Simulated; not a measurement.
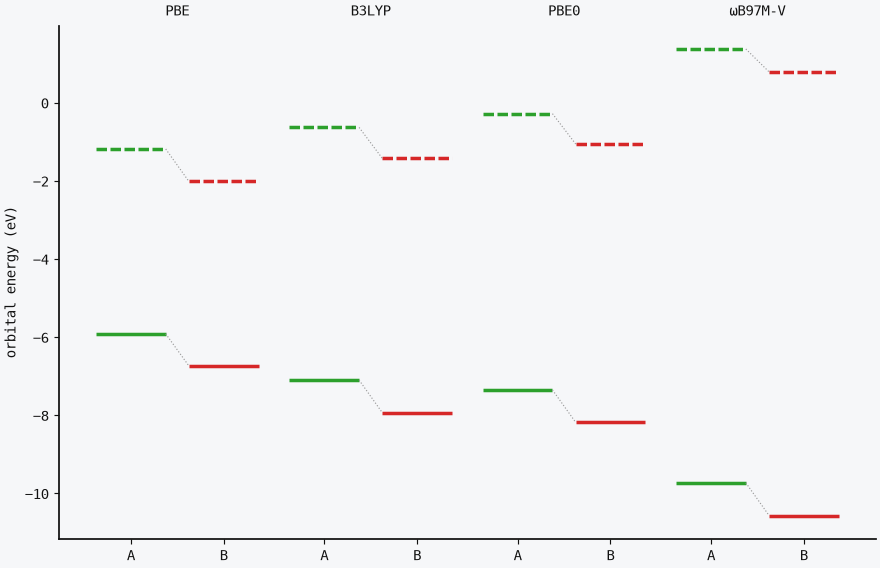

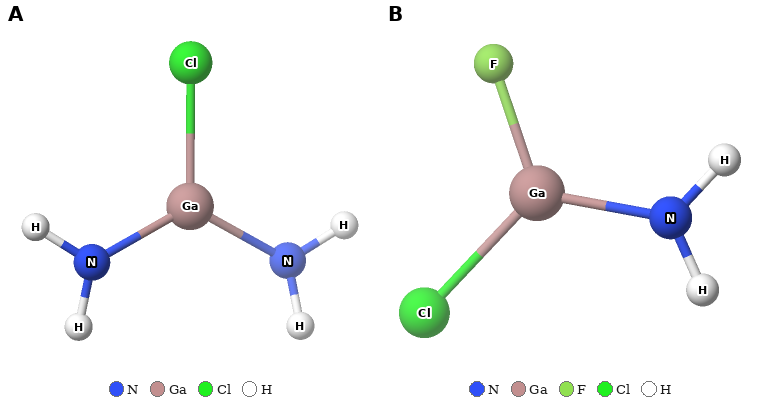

One change: A, GaN₂H₄Cl (SMILES [NH2][Ga]([NH2])[Cl]), becomes B, GaNH₂ClF (SMILES [NH2][Ga]([F])[Cl]). NH₂ on Ga is replaced by F. HOMO (solid) and LUMO (dashed) computed in def2-TZVPP at PBE0-D4/def2-TZVP geometries, both minima by their frequencies, gas phase. Empty levels above zero depend strongly on the basis.

> What does the change do to HOMO and LUMO?

PBE: the HOMO falls by 0.82 eV, the LUMO falls by 0.83 eV, and the separation goes from 4.73 to 4.72 eV. B3LYP: the HOMO falls by 0.84 eV, the LUMO falls by 0.79 eV, and the separation goes from 6.47 to 6.51 eV. PBE0: the HOMO falls by 0.83 eV, the LUMO falls by 0.78 eV, and the separation goes from 7.07 to 7.13 eV. ωB97M-V: the HOMO falls by 0.84 eV, the LUMO falls by 0.59 eV, and the separation goes from 11.11 to 11.36 eV.

> Do the functionals agree on the effect?

They agree on the direction for both levels; the HOMO shift lies between −0.84 and −0.82 eV and the LUMO shift between −0.83 and −0.59 eV, while the separations themselves differ by up to 6.6 eV between functionals.
